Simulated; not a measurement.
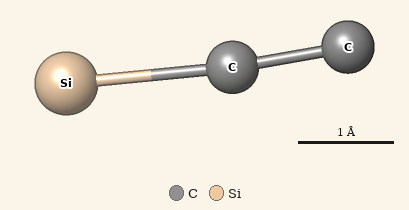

Figure 1. The input geometry (ball-and-stick view, seen at an oblique angle).

Single-point calculation of C2Si

System: C2Si.
Method: B3LYP/6-31G*, RKS, dispersion D4.

## Input file
```yaml
crystal:
  periodic: [false, false, false]
  atoms:
    - {symbol: C, position_ang: [-0.377950, 0.347420, -0.040130]}
    - {symbol: C, position_ang: [-1.109920, 1.005570, 0.712680]}
    - {symbol: Si, position_ang: [-2.071310, 1.867620, 1.936780]}
basis:
  gaussian:
    orbitals: "6-31G*"
    ghost_atoms: [{symbol: B, position_ang: [0.624940, -0.556890, -0.744470]}, {symbol: Cl, position_ang: [1.359940, -1.298210, 0.843020]}, {symbol: H, position_ang: [0.110280, -1.415620, -1.382230]}, {symbol: H, position_ang: [1.464020, 0.050120, -1.325650]}]
hamiltonian: {xc: {name: B3LYP}, dispersion: d4}
```

Launch command:
```bash
dft run molecule.yaml --threads 1 --pin off --max-ram 2610MiB --events-out events.jsonl --progress --plain --runs-dir runs
```

## What the program printed
```
Functional definition: B3LYP
  name "B3LYP"
  parameter a0 = 0.2
  parameter ax = 0.72
  parameter ac = 0.81
  exchange = (1 - a0 - ax)*slater_x + ax*b88_x + a0*exact_x
  correlation = (1 - ac)*vwn_rpa_c + ac*lyp_c
858 factors; their error is unknown
mean field evaluation 1: about -9938.3202 eV, gradient 4.8e1 eV
mean field evaluation 2: about -9855.0691 eV, gradient 1.4e2 eV
mean field evaluation 4: about -9945.0597 eV, gradient 2.0e1 eV
mean field evaluation 8: about -9946.3262 eV, gradient 2.5e-2 eV
mean field -9946.33000812 eV, -365.5208859336 hartree, gradient 6.2e-5 eV, S^2 0.000000; 0 other end points of the search recorded, 0 dependent functions left out
reference -9946.33021726 eV, -365.5208936194 hartree; 13, 13 occupied and 74, 74 virtual orbitals, 858 factors
Total energy: -9946.44289028 eV, -365.5250342768 hartree
```

## Results in brief

| quantity | value |
| --- | --- |
| outcome | converged |
| total energy | −365.525034 hartree |
| SCF energy | −365.520894 hartree |
| dispersion energy | −0.004141 hartree |
| basis functions | 87 |
| SCF solution under orbital rotations | stable |
| hardware | 1 thread of Intel Xeon @ 2.50GHz (Skylake/Cascade Lake), 189 GiB of memory available, shared host |
| wall time | 3.6 s |
| peak memory | 0.15 GiB |
